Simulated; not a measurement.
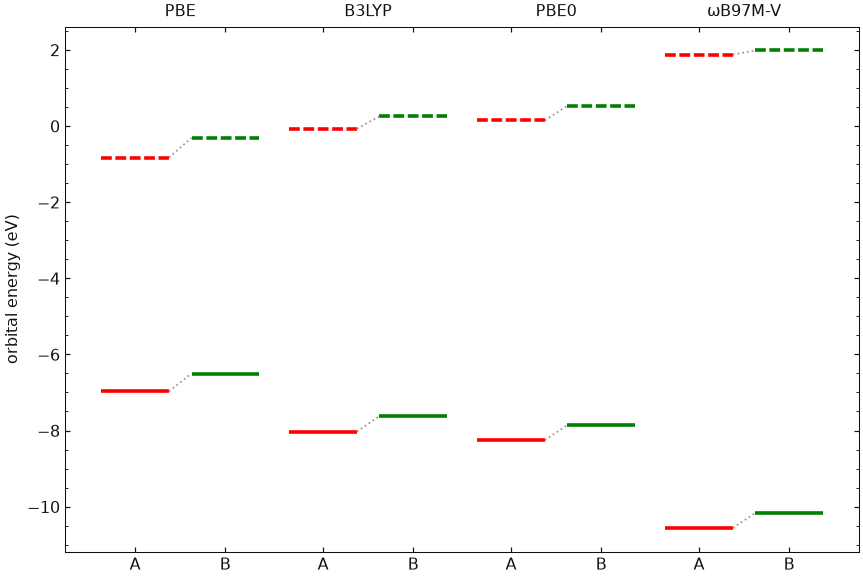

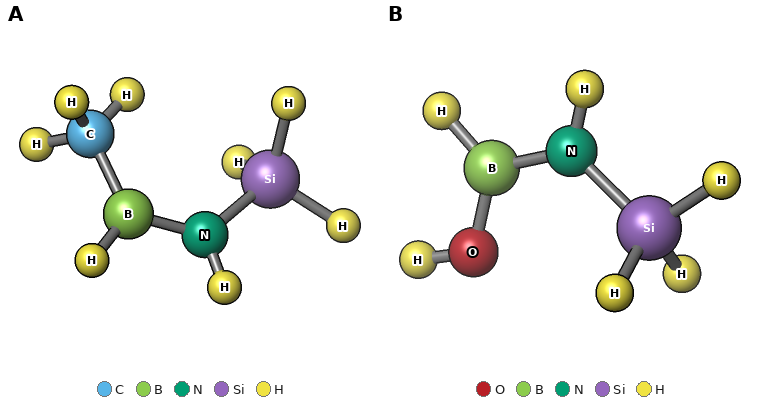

One change: A, CH₈BNSi (SMILES CBN[SiH3]), becomes B, BSiNH₆O (SMILES OBN[SiH3]). CH₃ on B is replaced by OH. HOMO (solid) and LUMO (dashed) computed in def2-TZVPP at PBE0-D4/def2-TZVP geometries, both minima by their frequencies, gas phase. Empty levels above zero depend strongly on the basis.

What does the change do to HOMO and LUMO?

Answer. PBE: the HOMO rises by 0.47 eV, the LUMO rises by 0.52 eV, and the separation goes from 6.14 to 6.19 eV. B3LYP: the HOMO rises by 0.41 eV, the LUMO rises by 0.32 eV, and the separation goes from 7.96 to 7.87 eV. PBE0: the HOMO rises by 0.40 eV, the LUMO rises by 0.39 eV, and the separation goes from 8.40 to 8.39 eV. ωB97M-V: the HOMO rises by 0.39 eV, the LUMO rises by 0.11 eV, and the separation goes from 12.43 to 12.15 eV.

Do the functionals agree on the effect?

Answer. They agree on the direction for both levels; the HOMO shift lies between 0.39 and 0.47 eV and the LUMO shift between 0.11 and 0.52 eV, while the separations themselves differ by up to 6.3 eV between functionals.

Caveats: one conformer of each flexible molecule.
